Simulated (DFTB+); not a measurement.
Geometry relaxation, with input and output: C2H7P2 (charge −1) (part 2 of 3)

Continued. System: C2H7P2, charge −1, SMILES CP(C)[PH-]. Method: DFTB2, R-SCC (DFTB+ 25.1). The geometry comes from this level: GFN2-xTB.

Geometry of the input (Å):
```
C  -0.4981  1.3206  -0.4864
P  0.3409  -0.3287  -0.7304
C  0.9823  -0.4635  1.0192
P  -1.3021  -1.6548  -0.7036
H  -0.9943  1.5880  -1.4196
H  -1.2476  1.2359  0.3025
H  0.2348  2.0877  -0.2295
H  0.1469  -0.4154  1.7195
H  1.6970  0.3352  1.2282
H  1.4760  -1.4300  1.1224
H  -0.8358  -2.2749  -1.8224
```

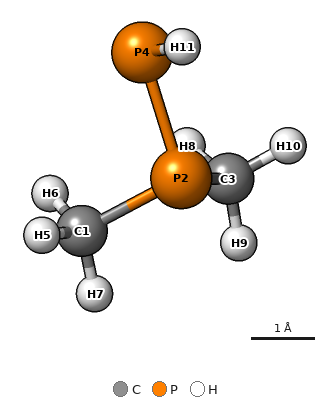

**Figure 1.** The input geometry (ball-and-stick view, seen at a tilt; atoms are numbered from 1 in the order of the input).

## Log, continued
```
 iSCC Total electronic   Diff electronic      SCC error
    1   -0.97657738E+01    0.00000000E+00    0.34252597E-02
    2   -0.97657751E+01   -0.85883512E-03    0.22419225E-02
    3   -0.97657756E+01   -0.13338124E-05    0.80147719E-03
    4   -0.97657757E+01   -0.50455658E-06    0.46862927E-04
    5   -0.97657757E+01   -0.49966582E-07    0.69946572E-05

Total Energy:                       -9.6940370481 H         -263.7882 eV
Extrapolated to 0K:                 -9.6940370481 H         -263.7882 eV
Total Mermin free energy:           -9.6940370481 H         -263.7882 eV
Force related energy:               -9.6940370481 H         -263.7882 eV

total energy  -9.6940370E+00 H       energy change -1.4208713E-04 H
gradient norm  7.2172154E-03 H/a0    max. gradient  2.7771620E-03 H/a0
step length    3.6712456E-02 a0      max. step      1.5630626E-02 a0

--------------------------------------------------------------------------------

***  Geometry step: 11

 iSCC Total electronic   Diff electronic      SCC error
    1   -0.97649909E+01    0.00000000E+00    0.46466072E-02
    2   -0.97649918E+01    0.78476731E-03    0.30344324E-02
    3   -0.97649923E+01   -0.88659137E-06    0.57212758E-03
    4   -0.97649923E+01   -0.51092559E-06    0.33232802E-04
    5   -0.97649923E+01   -0.18653719E-07    0.49311388E-05

Total Energy:                       -9.6941360469 H         -263.7909 eV
Extrapolated to 0K:                 -9.6941360469 H         -263.7909 eV
Total Mermin free energy:           -9.6941360469 H         -263.7909 eV
Force related energy:               -9.6941360469 H         -263.7909 eV

total energy  -9.6941360E+00 H       energy change -9.8998779E-05 H
gradient norm  6.2596147E-03 H/a0    max. gradient  2.9426628E-03 H/a0
step length    3.7050912E-02 a0      max. step      1.8920071E-02 a0

--------------------------------------------------------------------------------

***  Geometry step: 12

 iSCC Total electronic   Diff electronic      SCC error
    1   -0.97635527E+01    0.00000000E+00    0.33451213E-02
    2   -0.97635530E+01    0.14396615E-02    0.21826018E-02
    3   -0.97635532E+01   -0.32433795E-06    0.93051688E-04
    4   -0.97635532E+01   -0.23395659E-06    0.23641869E-04
    5   -0.97635532E+01   -0.11209718E-08    0.15599934E-05

Total Energy:                       -9.6942046150 H         -263.7927 eV
Extrapolated to 0K:                 -9.6942046150 H         -263.7927 eV
Total Mermin free energy:           -9.6942046150 H         -263.7927 eV
Force related energy:               -9.6942046150 H         -263.7927 eV

total energy  -9.6942046E+00 H       energy change -6.8568126E-05 H
gradient norm  5.7116597E-03 H/a0    max. gradient  2.3485050E-03 H/a0
step length    3.2422994E-02 a0      max. step      1.5779215E-02 a0

--------------------------------------------------------------------------------

***  Geometry step: 13

 iSCC Total electronic   Diff electronic      SCC error
    1   -0.97621708E+01    0.00000000E+00    0.16351426E-02
    2   -0.97621708E+01    0.13824711E-02    0.97356110E-03
    3   -0.97621709E+01   -0.63757250E-07    0.88216266E-04
    4   -0.97621709E+01   -0.40397650E-07    0.23538354E-04
    5   -0.97621709E+01   -0.10318395E-08    0.25089400E-05

Total Energy:                       -9.6942615234 H         -263.7943 eV
Extrapolated to 0K:                 -9.6942615234 H         -263.7943 eV
Total Mermin free energy:           -9.6942615234 H         -263.7943 eV
Force related energy:               -9.6942615234 H         -263.7943 eV

total energy  -9.6942615E+00 H       energy change -5.6908406E-05 H
gradient norm  5.1184499E-03 H/a0    max. gradient  2.2337274E-03 H/a0
step length    2.8365542E-02 a0      max. step      1.2639366E-02 a0

--------------------------------------------------------------------------------

***  Geometry step: 14

 iSCC Total electronic   Diff electronic      SCC error
    1   -0.97612665E+01    0.00000000E+00    0.10774628E-02
    2   -0.97612666E+01    0.90440176E-03    0.69538645E-03
    3   -0.97612666E+01   -0.83620870E-07    0.14759542E-03
    4   -0.97612666E+01   -0.46459443E-07    0.17082615E-04
    5   -0.97612666E+01   -0.15573285E-08    0.25329416E-05

Total Energy:                       -9.6943120548 H         -263.7957 eV
Extrapolated to 0K:                 -9.6943120548 H         -263.7957 eV
Total Mermin free energy:           -9.6943120548 H         -263.7957 eV
Force related energy:               -9.6943120548 H         -263.7957 eV

total energy  -9.6943121E+00 H       energy change -5.0531434E-05 H
gradient norm  4.3921393E-03 H/a0    max. gradient  1.7306607E-03 H/a0
step length    2.5914838E-02 a0      max. step      1.2539900E-02 a0

--------------------------------------------------------------------------------

***  Geometry step: 15

 iSCC Total electronic   Diff electronic      SCC error
    1   -0.97611801E+01    0.00000000E+00    0.25714776E-02
    2   -0.97611803E+01    0.86522307E-04    0.16750055E-02
    3   -0.97611805E+01   -0.22216566E-06    0.10361548E-03
    4   -0.97611805E+01   -0.15688029E-06    0.39331953E-04
    5   -0.97611805E+01   -0.91396224E-09    0.28411493E-05

Total Energy:                       -9.6943496644 H         -263.7967 eV
Extrapolated to 0K:                 -9.6943496644 H         -263.7967 eV
Total Mermin free energy:           -9.6943496644 H         -263.7967 eV
Force related energy:               -9.6943496644 H         -263.7967 eV

total energy  -9.6943497E+00 H       energy change -3.7609527E-05 H
gradient norm  3.9436866E-03 H/a0    max. gradient  1.9681610E-03 H/a0
step length    2.1449842E-02 a0      max. step      9.6091391E-03 a0

--------------------------------------------------------------------------------

***  Geometry step: 16

 iSCC Total electronic   Diff electronic      SCC error
    1   -0.97616718E+01    0.00000000E+00    0.23439948E-02
    2   -0.97616720E+01   -0.49136595E-03    0.15333025E-02
    3   -0.97616721E+01   -0.17114033E-06    0.13119849E-03
    4   -0.97616721E+01   -0.12605570E-06    0.11516877E-04
    5   -0.97616721E+01   -0.31151615E-09    0.31796753E-05

Total Energy:                       -9.6943774482 H         -263.7974 eV
Extrapolated to 0K:                 -9.6943774482 H         -263.7974 eV
Total Mermin free energy:           -9.6943774482 H         -263.7974 eV
Force related energy:               -9.6943774482 H         -263.7974 eV

total energy  -9.6943774E+00 H       energy change -2.7783835E-05 H
gradient norm  3.9634109E-03 H/a0    max. gradient  2.0061701E-03 H/a0
step length    1.7799854E-02 a0      max. step      6.7381885E-03 a0

--------------------------------------------------------------------------------

***  Geometry step: 17

 iSCC Total electronic   Diff electronic      SCC error
    1   -0.97624780E+01    0.00000000E+00    0.16507396E-02
    2   -0.97624781E+01   -0.80583980E-03    0.10835867E-02
    3   -0.97624781E+01   -0.10451232E-06    0.18462466E-03
    4   -0.97624781E+01   -0.76990066E-07    0.33526523E-04
    5   -0.97624781E+01   -0.63922379E-09    0.37367498E-05

Total Energy:                       -9.6944080903 H         -263.7983 eV
Extrapolated to 0K:                 -9.6944080903 H         -263.7983 eV
Total Mermin free energy:           -9.6944080903 H         -263.7983 eV
Force related energy:               -9.6944080903 H         -263.7983 eV

total energy  -9.6944081E+00 H       energy change -3.0642126E-05 H
gradient norm  4.1258797E-03 H/a0    max. gradient  1.8830910E-03 H/a0
step length    2.0780781E-02 a0      max. step      7.4466979E-03 a0

--------------------------------------------------------------------------------

***  Geometry step: 18

 iSCC Total electronic   Diff electronic      SCC error
    1   -0.97634521E+01    0.00000000E+00    0.86544145E-03
    2   -0.97634522E+01   -0.97396417E-03    0.61763159E-03
    3   -0.97634522E+01   -0.73957247E-07    0.22324646E-03
    4   -0.97634522E+01   -0.53892903E-07    0.53355069E-05

Total Energy:                       -9.6944458216 H         -263.7993 eV
Extrapolated to 0K:                 -9.6944458216 H         -263.7993 eV
Total Mermin free energy:           -9.6944458216 H         -263.7993 eV
Force related energy:               -9.6944458216 H         -263.7993 eV

total energy  -9.6944458E+00 H       energy change -3.7731259E-05 H
gradient norm  4.0614119E-03 H/a0    max. gradient  2.0905918E-03 H/a0
step length    2.8406648E-02 a0      max. step      1.1424298E-02 a0

--------------------------------------------------------------------------------

***  Geometry step: 19

 iSCC Total electronic   Diff electronic      SCC error
    1   -0.97641292E+01    0.00000000E+00    0.21770956E-02
    2   -0.97641293E+01   -0.67691082E-03    0.13511928E-02
    3   -0.97641294E+01   -0.13416332E-06    0.17545410E-03
    4   -0.97641294E+01   -0.91189653E-07    0.73344764E-04
    5   -0.97641294E+01   -0.15613306E-08    0.43141159E-05

Total Energy:                       -9.6944797092 H         -263.8002 eV
Extrapolated to 0K:                 -9.6944797092 H         -263.8002 eV
Total Mermin free energy:           -9.6944797092 H         -263.8002 eV
Force related energy:               -9.6944797092 H         -263.8002 eV

total energy  -9.6944797E+00 H       energy change -3.3887609E-05 H
gradient norm  3.5969222E-03 H/a0    max. gradient  2.0108198E-03 H/a0
step length    3.0401906E-02 a0      max. step      1.2984415E-02 a0

--------------------------------------------------------------------------------

***  Geometry step: 20

 iSCC Total electronic   Diff electronic      SCC error
    1   -0.97643073E+01    0.00000000E+00    0.26080110E-02
    2   -0.97643075E+01   -0.17795385E-03    0.15600467E-02
    3   -0.97643076E+01   -0.15452973E-06    0.12701456E-03
    4   -0.97643076E+01   -0.97776976E-07    0.26607570E-04
    5   -0.97643076E+01   -0.25022810E-08    0.23276528E-05

Total Energy:                       -9.6945026724 H         -263.8008 eV
Extrapolated to 0K:                 -9.6945026724 H         -263.8008 eV
Total Mermin free energy:           -9.6945026724 H         -263.8008 eV
Force related energy:               -9.6945026724 H         -263.8008 eV

total energy  -9.6945027E+00 H       energy change -2.2963248E-05 H
gradient norm  3.1689007E-03 H/a0    max. gradient  1.5699653E-03 H/a0
step length    2.4071960E-02 a0      max. step      9.7691630E-03 a0

--------------------------------------------------------------------------------

***  Geometry step: 21

 iSCC Total electronic   Diff electronic      SCC error
    1   -0.97640918E+01    0.00000000E+00    0.17695805E-02
    2   -0.97640919E+01    0.21574359E-03    0.11263128E-02
    3   -0.97640920E+01   -0.10586329E-06    0.23277437E-03
    4   -0.97640920E+01   -0.67156460E-07    0.58470285E-04
    5   -0.97640920E+01   -0.27744171E-08    0.13193742E-05

Total Energy:                       -9.6945267716 H         -263.8015 eV
Extrapolated to 0K:                 -9.6945267716 H         -263.8015 eV
Total Mermin free energy:           -9.6945267716 H         -263.8015 eV
Force related energy:               -9.6945267716 H         -263.8015 eV

total energy  -9.6945268E+00 H       energy change -2.4099185E-05 H
gradient norm  2.7478497E-03 H/a0    max. gradient  1.1832747E-03 H/a0
step length    1.8632213E-02 a0      max. step      8.2621767E-03 a0

--------------------------------------------------------------------------------

***  Geometry step: 22

 iSCC Total electronic   Diff electronic      SCC error
    1   -0.97642715E+01    0.00000000E+00    0.95352269E-03
    2   -0.97642716E+01   -0.17951289E-03    0.72270011E-03
    3   -0.97642716E+01   -0.62880087E-07    0.20584672E-03
    4   -0.97642716E+01   -0.43681048E-07    0.56966648E-04
    5   -0.97642716E+01   -0.14123920E-08    0.25566716E-05

Total Energy:                       -9.6945518096 H         -263.8022 eV
Extrapolated to 0K:                 -9.6945518096 H         -263.8022 eV
Total Mermin free energy:           -9.6945518096 H         -263.8022 eV
Force related energy:               -9.6945518096 H         -263.8022 eV

total energy  -9.6945518E+00 H       energy change -2.5037976E-05 H
gradient norm  2.7185332E-03 H/a0    max. gradient  8.9594215E-04 H/a0
step length    2.6569939E-02 a0      max. step      9.9091855E-03 a0

Geometry converged

--------------------------------------------------------------------------------
--------------------------------------------------------------------------------
SCC                                    +       0.04 ( 79.2%)       0.18 ( 93.8%)
Post-SCC processing                    +       0.01 ( 17.1%)       0.01 (  5.1%)
--------------------------------------------------------------------------------
Missing                                +       0.00 (  3.7%)       0.00 (  1.0%)
Total                                  =       0.06 (100.0%)       0.19 (100.0%)
--------------------------------------------------------------------------------
```

## File detailed.out
```
Fermi distribution function

Geometry optimization step: 22

********************************************************************************
 iSCC Total electronic   Diff electronic      SCC error
    5   -0.97642716E+01   -0.14123920E-08    0.25566716E-05
********************************************************************************

 Total charge:    -1.00000000

 Atomic gross charges (e)
 Atom           Charge
    1      -0.22418585
    2      -0.11413364
    3      -0.22615866
    4      -0.53597686
    5       0.02422747
    6       0.03767600
    7       0.01150724
    8       0.03734581
    9       0.01128568
   10       0.02455991
   11      -0.04614711

Nr. of electrons (up):     26.00000000
Atom populations (up)
 Atom       Population
    1       4.22418585
    2       5.11413364
    3       4.22615866
    4       5.53597686
    5       0.97577253
    6       0.96232400
    7       0.98849276
    8       0.96265419
    9       0.98871432
   10       0.97544009
   11       1.04614711

l-shell populations (up)
 Atom Sh.   l       Population
    1   1   0       1.30049873
    1   2   1       2.92368712
    2   1   0       1.66887773
    2   2   1       3.09292068
    2   3   2       0.35233523
    3   1   0       1.30107043
    3   2   1       2.92508823
    4   1   0       1.75714932
    4   2   1       3.74414935
    4   3   2       0.03467819
    5   1   0       0.97577253
    6   1   0       0.96232400
    7   1   0       0.98849276
    8   1   0       0.96265419
    9   1   0       0.98871432
   10   1   0       0.97544009
   11   1   0       1.04614711

Orbital populations (up)
 Atom Sh.   l   m       Population  Label
    1   1   0   0       1.30049873  s
    1   2   1  -1       1.02124015  p_y
    1   2   1   0       0.94496093  p_z
    1   2   1   1       0.95748604  p_x
    2   1   0   0       1.66887773  s
    2   2   1  -1       0.86922924  p_y
    2   2   1   0       1.07274644  p_z
    2   2   1   1       1.15094500  p_x
    2   3   2  -2       0.02302924  d_xy
    2   3   2  -1       0.04363919  d_yz
    2   3   2   0       0.04023277  d_z2
    2   3   2   1       0.09238328  d_xz
    2   3   2   2       0.15305074  d_x2-y2
    3   1   0   0       1.30107043  s
    3   2   1  -1       0.93628493  p_y
    3   2   1   0       1.02777068  p_z
    3   2   1   1       0.96103262  p_x
    4   1   0   0       1.75714932  s
    4   2   1  -1       1.21682992  p_y
    4   2   1   0       1.25127360  p_z
    4   2   1   1       1.27604583  p_x
    4   3   2  -2       0.00139871  d_xy
    4   3   2  -1       0.01183010  d_yz
    4   3   2   0      -0.00140994  d_z2
    4   3   2   1       0.00492696  d_xz
    4   3   2   2       0.01793235  d_x2-y2
    5   1   0   0       0.97577253  s
    6   1   0   0       0.96232400  s
    7   1   0   0       0.98849276  s
    8   1   0   0       0.96265419  s
    9   1   0   0       0.98871432  s
   10   1   0   0       0.97544009  s
   11   1   0   0       1.04614711  s

Fermi level:                         0.1171375351 H            3.1875 eV
Band energy:                        -3.9368153793 H         -107.1262 eV
TS:                                  0.0000000000 H            0.0000 eV
Band free energy (E-TS):            -3.9368153793 H         -107.1262 eV
Extrapolated E(0K):                 -3.9368153793 H         -107.1262 eV
Input / Output electrons (q):     26.0000000000     26.0000000000
```

Run time: the DFTB+ run behind this (11 atoms in its input) needed 0.24 s of wall time on one thread of AMD EPYC 9R45 (Zen 5). Launch command: `dftb+ > run.log`. The host was shared with other jobs.
